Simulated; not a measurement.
# Geometry relaxation, with input and output: Sb (part 1 of 2)

- system: Sb (P6₃/mmc, 2 atoms in the cell)
- method: DFT, PBEsol, PAW with the program's default frozen-core files, scalar-relativistic, no spin polarisation

The structure was built on a prototype by a generator; it need not be a known phase. It belongs to a series of runs on one base structure; here: cell relaxed at zero pressure. Figures and captions count atoms from 1; the log counts them from 0 in places.

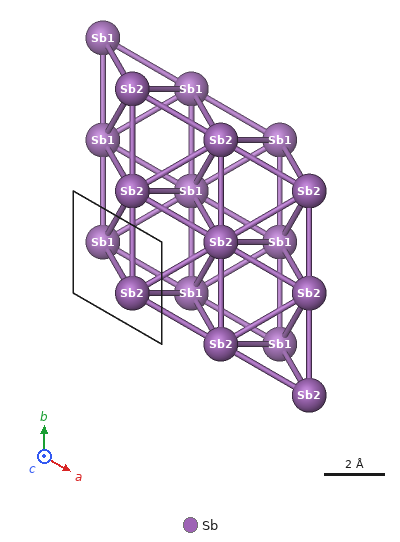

**Figure 1.** The structure as given in the input (ball-and-stick view of the cell of the calculation, repeated 3 × 3 × 1, along the c axis; atoms are numbered from 1 in the order of the input). An atom can appear more than once, as a periodic image.

## Input file
```yaml
crystal:
  lattice:
    - [3.4175440961, 0.0, 0.0]
    - [-1.7087720481, 2.9596800058, 0.0]
    - [0.0, 0.0, 5.5364214357]
  atoms:
    - { symbol: Sb, position: [0.3333333333, 0.6666666667, 0.25] }
    - { symbol: Sb, position: [0.6666666667, 0.3333333333, 0.75] }
kpoints:
  mp_grid: { grid: [13, 13, 7] }
scf:
  occupations: { method: fermi_dirac, width: 0.1 }
hamiltonian:
  xc: pbesol
  pseudopotentials: { kind: paw }
output:
  forces: true
  stress: true
relax:
  f_tol: 0.005
  max_steps: 40
  cell: {}
```

Launched with:
```bash
dft run input.yaml --threads 1 --pin off --max-ram 2048MiB --backend cpu --events-out ev --progress --plain --runs-dir out
```

## Output
```
Engine: dft, aarch64-unknown-linux-gnu
Pseudopotentials: kind: paw
Pseudopotential: Sb, paw, valence charge 15, recommended cutoff 420 eV (normal), Sb.paw
Functional definition: PBEsol
  exchange = pbesol_x
  correlation = pbesol_c
Crystal: 2 atoms, lattice volume = 56.000 Å³
Basis set: ecut = 420 eV, 1099 PW (Γ), exchange–correlation on 48×48×80 points (8 copies of the dense FFT grid, shifted against one another)
Bands: 19, of which v1, the nominal top of the filled ones, is band 15 counted from 1 (14 counted from 0)
Symmetry: 24 space group operations
Space group: P63/mmc (ITA 194), of the structure as read, at distance tolerance 3.8e-5 Å
k-points: 84 of 1183
Non-local potential: Sb, projectors of the file, l = 0: 2, l = 1: 2, l = 2: 2, l = 3: 2
PAW form: soft (Blöchl's): semilocal exchange-correlation on the pseudo side does not see the compensation charge
PAW frozen core: Sb, regenerated for the run's functional, and the local potential with it (the file was generated under x = pbe(κ = 0.804, μ = 0.2195149727645171), c = pbe(β = 0.06672455060314922))
PAW one-centre angular grid: Sb, 590 points (default); XC on 64 Gauss nodes
Initial density: superposition of atomic densities (neutral atoms: chi_scale 0, normalization atom), corrected by the library's trained network
Initial wavefunctions: pseudopotential atomic-orbital guess
Functional: x = pbesol(κ = 0.804, μ = 0.12345679012345678), c = pbesol(β = 0.046)
SCF iter   1: F=—  HF=-12815.682188 eV  |F-HF|=—  |Δ(HF+E_count)|=         —  Δρ=2.30e-3  dr2=1.62e-3  ethr=1.77e-3  ⟨swp⟩=5.7  Hψ=7690  notcnv=0
preconditioner: auto → Kerker (q_TF=auto, 2.459 Å⁻¹)  [metal: Δε(μ)=0.060 eV  Ē_g=8.313 eV  σ=0.100 eV  W_gap=0.15  n_scr=22 (ndim 8)  ℏωp=15.7 eV  f_vac=0.000  D(μ)=1.52/eV (n_scr^D=8)]
SCF iter   2: F=—  HF=-12815.679870 eV  |F-HF|=—  |Δ(HF+E_count)|=   2.32e-3  Δρ=1.60e-3  dr2=8.12e-4  ethr=5.40e-6  ⟨swp⟩=2.6  Hψ=3546  notcnv=0
SCF iter   3: F=—  HF=-12815.679894 eV  |F-HF|=—  |Δ(HF+E_count)|=   2.38e-5  Δρ=1.06e-3  dr2=3.06e-4  ethr=2.71e-6  ⟨swp⟩=2.0  Hψ=2849  notcnv=0
SCF iter   4: F=—  HF=-12815.679704 eV  |F-HF|=—  |Δ(HF+E_count)|=   1.90e-4  Δρ=5.30e-4  dr2=7.80e-5  ethr=1.02e-6  ⟨swp⟩=2.1  Hψ=2559  notcnv=0
SCF iter   5: F=—  HF=-12815.679657 eV  |F-HF|=—  |Δ(HF+E_count)|=   4.74e-5  Δρ=2.13e-4  dr2=1.29e-5  ethr=2.60e-7  ⟨swp⟩=2.0  Hψ=2601  notcnv=0
SCF iter   6: F=—  HF=-12815.679648 eV  |F-HF|=—  |Δ(HF+E_count)|=   8.49e-6  Δρ=5.07e-5  dr2=7.42e-7  ethr=4.29e-8  ⟨swp⟩=2.0  Hψ=2830  notcnv=0
SCF iter   7: F=-12815.679648 eV  HF=-12815.679648 eV  |F-HF|=2.57e-8  |Δ(HF+E_count)|=   5.17e-7  Δρ=7.58e-6  dr2=1.95e-8  ethr=3.33e-10  ⟨swp⟩=3.8  Hψ=6652  notcnv=0
SCF 1 converged in 7 iterations: F = -12815.679648 eV  dr2 = 1.95e-8
  greatest PAW one-centre occupation: 0.996 electrons in one spin orbital (limit 2), on the Sb atom at site 1 (counted from 0), in its partial waves of l = 2
relax step   1: F+E_penalty+E_count = -12815.67964782 eV  Δ(F+E_penalty+E_count) = +0.000e0 eV  max|allowed force component| = 3.469e-17 eV/Å  Δτ_max = 0.0000 Å  P = -3.952 GPa  Ω = 56.000 Å³  (7 SCF iters, dr2 threshold 1.00e-7 eV, accepted)
Crystal: 2 atoms, lattice volume = 50.824 Å³
Basis set: ecut = 420 eV, 989 PW (Γ), exchange–correlation on 48×48×80 points (8 copies of the dense FFT grid, shifted against one another)
Initial density: handed on by an earlier stage of this run
Initial wavefunctions: those handed on with the density
iter 1 solved again at ethr=1.05e-6 eV; its pass at ethr=3.10e-3 eV (dr2=3.15e-4 eV) is discarded
SCF iter   1: F=—  HF=-12815.727073 eV  |F-HF|=—  |Δ(HF+E_count)|=         —  Δρ=9.50e-4  dr2=3.07e-4  ethr=1.05e-6  ⟨swp⟩=3.0  Hψ=11128  notcnv=0
preconditioner: auto → Kerker (q_TF=auto, 2.499 Å⁻¹)  [metal: Δε(μ)=0.014 eV  Ē_g=8.799 eV  σ=0.100 eV  W_gap=0.03  n_scr=22 (ndim 8)  ℏωp=16.5 eV  f_vac=0.000  D(μ)=1.36/eV (n_scr^D=8)]
SCF iter   2: F=—  HF=-12815.727256 eV  |F-HF|=—  |Δ(HF+E_count)|=   1.83e-4  Δρ=6.15e-4  dr2=1.42e-4  ethr=1.02e-6  ⟨swp⟩=1.0  Hψ=1596  notcnv=0
SCF iter   3: F=—  HF=-12815.727330 eV  |F-HF|=—  |Δ(HF+E_count)|=   7.38e-5  Δρ=1.00e-4  dr2=6.48e-6  ethr=4.74e-7  ⟨swp⟩=1.4  Hψ=1733  notcnv=0
SCF iter   4: F=—  HF=-12815.727330 eV  |F-HF|=—  |Δ(HF+E_count)|=   9.15e-7  Δρ=2.51e-5  dr2=4.75e-7  ethr=2.16e-8  ⟨swp⟩=2.4  Hψ=1982  notcnv=0
SCF iter   5: F=-12815.727330 eV  HF=-12815.727330 eV  |F-HF|=8.75e-9  |Δ(HF+E_count)|=   1.48e-7  Δρ=7.53e-6  dr2=3.22e-8  ethr=6.67e-10  ⟨swp⟩=4.9  Hψ=5085  notcnv=0
SCF 2 converged in 5 iterations: F = -12815.727330 eV  dr2 = 3.22e-8
relax step   2: F+E_penalty+E_count = -12815.72733030 eV  Δ(F+E_penalty+E_count) = -4.768e-2 eV  max|allowed force component| = 5.320e-17 eV/Å  Δτ_max = 0.0000 Å  P = +1.921 GPa  Ω = 50.824 Å³  energy of the carried Pulay correction = +1.275e-3 eV  (5 SCF iters, dr2 threshold 2.00e-7 eV, accepted)
Crystal: 2 atoms, lattice volume = 52.277 Å³
Basis set: ecut = 420 eV, 1037 PW (Γ), exchange–correlation on 48×48×80 points (8 copies of the dense FFT grid, shifted against one another)
iter 1 solved again at ethr=1.40e-7 eV; its pass at ethr=3.10e-3 eV (dr2=4.20e-5 eV) is discarded
SCF iter   1: F=—  HF=-12815.737204 eV  |F-HF|=—  |Δ(HF+E_count)|=         —  Δρ=3.28e-4  dr2=4.13e-5  ethr=1.40e-7  ⟨swp⟩=2.9  Hψ=11463  notcnv=0
preconditioner: auto → Kerker (q_TF=auto, 2.487 Å⁻¹)  [metal: Δε(μ)=0.032 eV  Ē_g=8.656 eV  σ=0.100 eV  W_gap=0.08  n_scr=22 (ndim 8)  ℏωp=16.2 eV  f_vac=0.000  D(μ)=1.37/eV (n_scr^D=8)]
SCF iter   2: F=—  HF=-12815.737221 eV  |F-HF|=—  |Δ(HF+E_count)|=   1.77e-5  Δρ=2.17e-4  dr2=1.96e-5  ethr=1.38e-7  ⟨swp⟩=1.1  Hψ=1606  notcnv=0
SCF iter   3: F=—  HF=-12815.737229 eV  |F-HF|=—  |Δ(HF+E_count)|=   7.23e-6  Δρ=3.12e-5  dr2=5.74e-7  ethr=6.53e-8  ⟨swp⟩=1.0  Hψ=1598  notcnv=0
SCF iter   4: F=-12815.737229 eV  HF=-12815.737229 eV  |F-HF|=9.94e-9  |Δ(HF+E_count)|=   1.95e-7  Δρ=5.25e-6  dr2=1.88e-8  ethr=6.67e-10  ⟨swp⟩=4.8  Hψ=5026  notcnv=0
SCF 3 converged in 4 iterations: F = -12815.737229 eV  dr2 = 1.88e-8
relax step   3: F+E_penalty+E_count = -12815.73722874 eV  Δ(F+E_penalty+E_count) = -9.898e-3 eV  max|allowed force component| = 1.156e-17 eV/Å  Δτ_max = 0.0000 Å  P = -0.082 GPa  Ω = 52.277 Å³  energy of the carried Pulay correction = +9.052e-4 eV  (4 SCF iters, dr2 threshold 2.00e-7 eV, accepted)
Crystal: 2 atoms, lattice volume = 52.325 Å³
Basis set: ecut = 420 eV, 1049 PW (Γ), exchange–correlation on 48×48×80 points (8 copies of the dense FFT grid, shifted against one another)
iter 1 solved again at ethr=2.20e-7 eV; its pass at ethr=3.10e-3 eV (dr2=6.59e-5 eV) is discarded
SCF iter   1: F=—  HF=-12815.740098 eV  |F-HF|=—  |Δ(HF+E_count)|=         —  Δρ=2.93e-4  dr2=5.38e-5  ethr=2.20e-7  ⟨swp⟩=2.3  Hψ=10569  notcnv=0
preconditioner: auto → Kerker (q_TF=auto, 2.487 Å⁻¹)  [metal: Δε(μ)=0.021 eV  Ē_g=8.656 eV  σ=0.100 eV  W_gap=0.05  n_scr=22 (ndim 8)  ℏωp=16.2 eV  f_vac=0.000  D(μ)=1.32/eV (n_scr^D=2)]
SCF iter   2: F=—  HF=-12815.740092 eV  |F-HF|=—  |Δ(HF+E_count)|=   6.15e-6  Δρ=1.98e-4  dr2=2.54e-5  ethr=1.79e-7  ⟨swp⟩=1.0  Hψ=1596  notcnv=0
SCF iter   3: F=-12815.740086 eV  HF=-12815.740086 eV  |F-HF|=4.74e-8  |Δ(HF+E_count)|=   5.62e-6  Δρ=1.96e-5  dr2=1.42e-7  ethr=6.67e-10  ⟨swp⟩=4.0  Hψ=6713  notcnv=0
SCF 4 converged in 3 iterations: F = -12815.740086 eV  dr2 = 1.42e-7
relax step   4: F+E_penalty+E_count = -12815.74008620 eV  Δ(F+E_penalty+E_count) = -2.857e-3 eV  max|allowed force component| = 8.327e-17 eV/Å  Δτ_max = 0.0000 Å  P = -0.140 GPa  Ω = 52.325 Å³  energy of the carried Pulay correction = +8.933e-4 eV  (3 SCF iters, dr2 threshold 2.00e-7 eV, accepted)
Crystal: 2 atoms, lattice volume = 52.251 Å³
iter 1 solved again at ethr=7.12e-7 eV; its pass at ethr=3.10e-3 eV (dr2=2.14e-4 eV) is discarded
SCF iter   1: F=—  HF=-12815.741836 eV  |F-HF|=—  |Δ(HF+E_count)|=         —  Δρ=4.55e-4  dr2=1.20e-4  ethr=7.12e-7  ⟨swp⟩=2.8  Hψ=10580  notcnv=0
preconditioner: auto → Kerker (q_TF=auto, 2.487 Å⁻¹)  [metal: Δε(μ)=0.029 eV  Ē_g=8.668 eV  σ=0.100 eV  W_gap=0.07  n_scr=22 (ndim 8)  ℏωp=16.2 eV  f_vac=0.000  D(μ)=1.29/eV (n_scr^D=2)]
SCF iter   2: F=—  HF=-12815.741824 eV  |F-HF|=—  |Δ(HF+E_count)|=   1.11e-5  Δρ=3.07e-4  dr2=5.68e-5  ethr=3.99e-7  ⟨swp⟩=1.0  Hψ=1596  notcnv=0
SCF iter   3: F=—  HF=-12815.741814 eV  |F-HF|=—  |Δ(HF+E_count)|=   1.02e-5  Δρ=2.96e-5  dr2=3.69e-7  ethr=1.89e-7  ⟨swp⟩=2.0  Hψ=1927  notcnv=0
SCF iter   4: F=-12815.741814 eV  HF=-12815.741814 eV  |F-HF|=1.58e-10  |Δ(HF+E_count)|=   1.61e-7  Δρ=9.02e-6  dr2=3.08e-8  ethr=6.67e-10  ⟨swp⟩=4.6  Hψ=4990  notcnv=0
SCF 5 converged in 4 iterations: F = -12815.741814 eV  dr2 = 3.08e-8
relax step   5: F+E_penalty+E_count = -12815.74181436 eV  Δ(F+E_penalty+E_count) = -1.728e-3 eV  max|allowed force component| = 2.776e-17 eV/Å  Δτ_max = 0.0000 Å  P = -0.006 GPa  Ω = 52.251 Å³  energy of the carried Pulay correction = +9.122e-4 eV  (4 SCF iters, dr2 threshold 2.00e-7 eV, accepted)
Basis set: ecut = 420 eV, 1037 PW (Γ), exchange–correlation on 48×48×72 points (8 copies of the dense FFT grid, shifted against one another)
Initial wavefunctions: pseudopotential atomic-orbital guess (no wavefunctions were taken with the density)
iter 1 solved again at ethr=2.65e-7 eV; its pass at ethr=3.10e-3 eV (dr2=7.96e-5 eV) is discarded
SCF iter   1: F=—  HF=-12815.740842 eV  |F-HF|=—  |Δ(HF+E_count)|=         —  Δρ=8.43e-5  dr2=4.84e-7  ethr=2.65e-7  ⟨swp⟩=2.9  Hψ=11573  notcnv=0
preconditioner: auto → Kerker (q_TF=auto, 2.487 Å⁻¹)  [metal: Δε(μ)=0.027 eV  Ē_g=8.667 eV  σ=0.100 eV  W_gap=0.07  n_scr=22 (ndim 8)  ℏωp=16.2 eV  f_vac=0.000  D(μ)=1.29/eV (n_scr^D=2)]
SCF iter   2: F=—  HF=-12815.740839 eV  |F-HF|=—  |Δ(HF+E_count)|=   2.22e-6  Δρ=4.50e-5  dr2=1.44e-7  ethr=1.61e-9  ⟨swp⟩=2.7  Hψ=2852  notcnv=0
SCF iter   3: F=—  HF=-12815.740840 eV  |F-HF|=—  |Δ(HF+E_count)|=   2.69e-7  Δρ=2.46e-6  dr2=2.40e-9  ethr=4.79e-10  ⟨swp⟩=2.7  Hψ=2827  notcnv=0
SCF iter   4: F=—  HF=-12815.740840 eV  |F-HF|=—  |Δ(HF+E_count)|=  1.84e-10  Δρ=8.49e-7  dr2=4.21e-10  ethr=7.99e-12  ⟨swp⟩=2.0  Hψ=2769  notcnv=0
SCF iter   5: F=—  HF=-12815.740840 eV  |F-HF|=—  |Δ(HF+E_count)|=  2.36e-10  Δρ=3.78e-7  dr2=6.48e-11  ethr=1.40e-12  ⟨swp⟩=2.0  Hψ=2748  notcnv=0
SCF iter   6: F=-12815.740840 eV  HF=-12815.740840 eV  |F-HF|=1.82e-12  |Δ(HF+E_count)|=  1.46e-11  Δρ=5.65e-8  dr2=1.79e-12  ethr=1.00e-12  ⟨swp⟩=6.0  Hψ=6635  notcnv=0
SCF 6 converged in 6 iterations: F = -12815.740840 eV  dr2 = 1.79e-12
relax step   6: F+E_penalty+E_count = -12815.74083959 eV  Δ(F+E_penalty+E_count) = +9.748e-4 eV  max|allowed force component| = 4.626e-17 eV/Å  Δτ_max = 0.0000 Å  P = -0.004 GPa  Ω = 52.251 Å³  stress off target by 2.44e-2 GPa  SCF on the basis re-selected at this cell (its energy is not comparable with the rows above)  (6 SCF iters)
```

Time and hardware: the run behind this (2 atoms in its input) took 19 s of wall time on one thread of Arm Neoverse V2, with a peak memory of 0.36 GiB. The host was shared, so the time is rough. The program was a development build.
